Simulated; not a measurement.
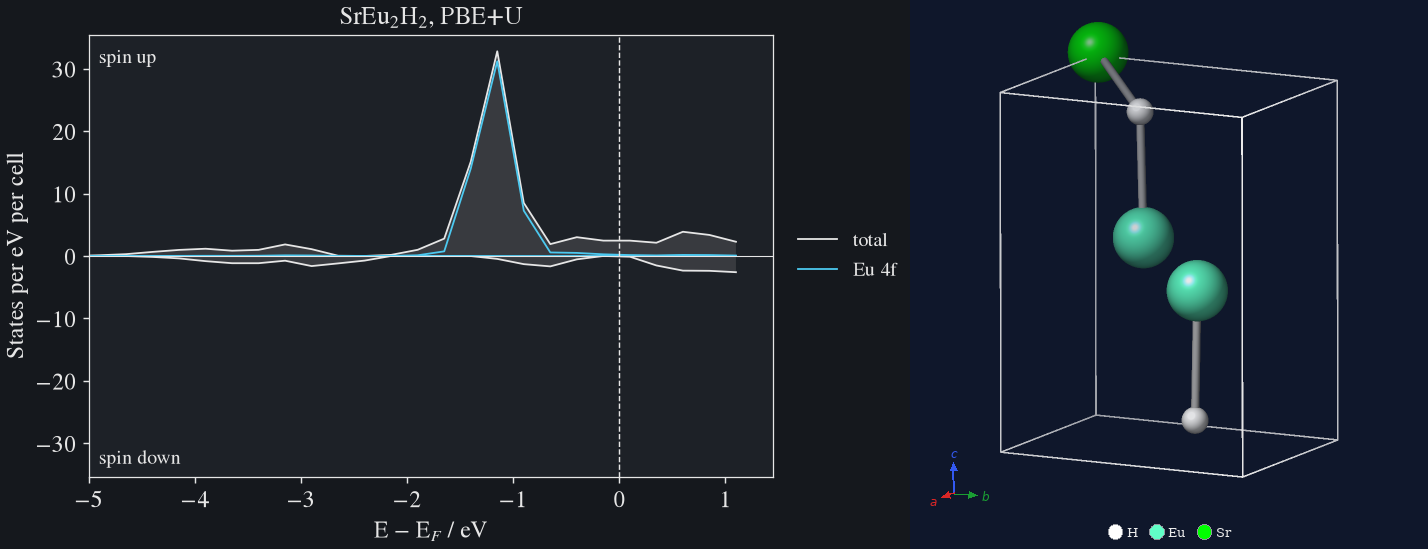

Density of states, beside the structure. Energies are counted from the Fermi level. The partial curves are projected on Löwdin-orthogonalised atomic shells. Spin-down states are drawn negative.

System: SrEu₂H₂, space group P1, 5 atoms in the cell.

```xyz
5
Lattice="2.5857 4.6731 0.0350 -2.6088 4.6864 0.0186 0.0172 0.0323 5.6253" Properties=species:S:1:pos:R:3 pbc="T T T"
H     0.0280    3.1554    0.5868
H     0.0130    6.2052    5.1036
Eu   -0.0009    3.1964    2.6119
Eu   -0.0034    6.2410    3.1337
Sr   -2.5732    4.7416    0.0728
```

Level of theory: DFT with PBE, PAW plane waves, Ueff = 2.15 eV on Eu f, spin-polarised, 4×4×3 k mesh, 420 eV cutoff.

What is the density of states at the Fermi level?

Answer. It is a half-metal: only one spin has states at the Fermi level. The density of states at the Fermi level is about 2.5 per eV and cell (mean within 0.25 eV), or 0.5 per atom.

Is the cell magnetic? Give the net moment.

Answer. The two spin channels differ: the cell has a net moment of 16.0 μB, with spin up in the majority.

Which states dominate at the Fermi level?

Answer. By projected weight, the states within 0.3 eV of the Fermi level are Eu 5d (80 %) and Eu 4f (10 %).

The structure was built from a prototype or by substitution, so it need not be a known phase. The atoms aren't at rest in this cell (largest force 1.8 eV/Å), so the relaxed material can differ. Spin-orbit coupling is left out, which matters for Eu.

The run behind this (5 atoms in its input) took 68 s on one thread (processor not recorded). The program was a development build.
